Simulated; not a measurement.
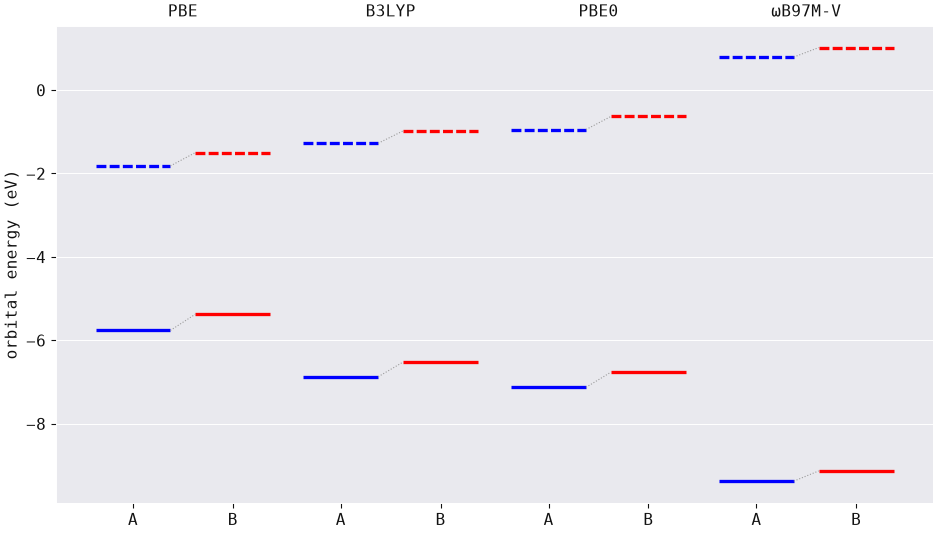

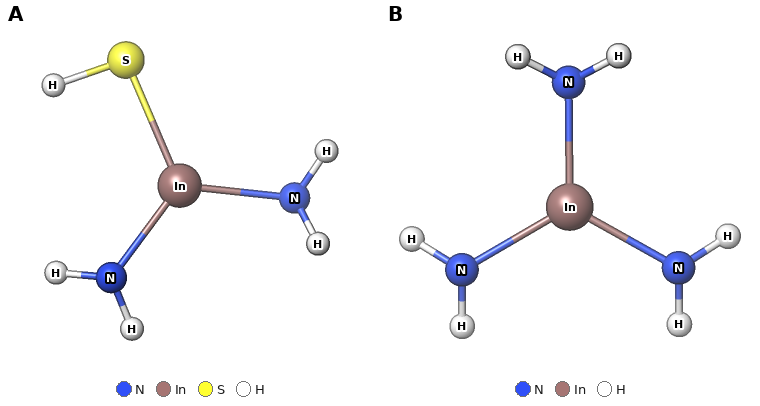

One change: A, InN₂H₅S (SMILES [NH2][In]([NH2])[SH]), becomes B, InN₃H₆ (SMILES [NH2][In]([NH2])[NH2]). SH on In is replaced by NH₂. HOMO (solid) and LUMO (dashed) computed in def2-TZVPP at PBE0-D4/def2-TZVP geometries, both minima by their frequencies, gas phase. Empty levels above zero depend strongly on the basis.

**What does the change do to HOMO and LUMO?**

PBE: the HOMO rises by 0.39 eV, the LUMO rises by 0.32 eV, and the separation goes from 3.94 to 3.88 eV. B3LYP: the HOMO rises by 0.35 eV, the LUMO rises by 0.30 eV, and the separation goes from 5.60 to 5.54 eV. PBE0: the HOMO rises by 0.36 eV, the LUMO rises by 0.31 eV, and the separation goes from 6.18 to 6.13 eV. ωB97M-V: the HOMO rises by 0.25 eV, the LUMO rises by 0.23 eV, and the separation goes from 10.17 to 10.15 eV.

**Do the functionals agree on the effect?**

They agree on the direction for both levels; the HOMO shift lies between 0.25 and 0.39 eV and the LUMO shift between 0.23 and 0.32 eV, while the separations themselves differ by up to 6.3 eV between functionals.

Note: core potentials past krypton; spin-orbit coupling is left out, and with In it can shift these values.
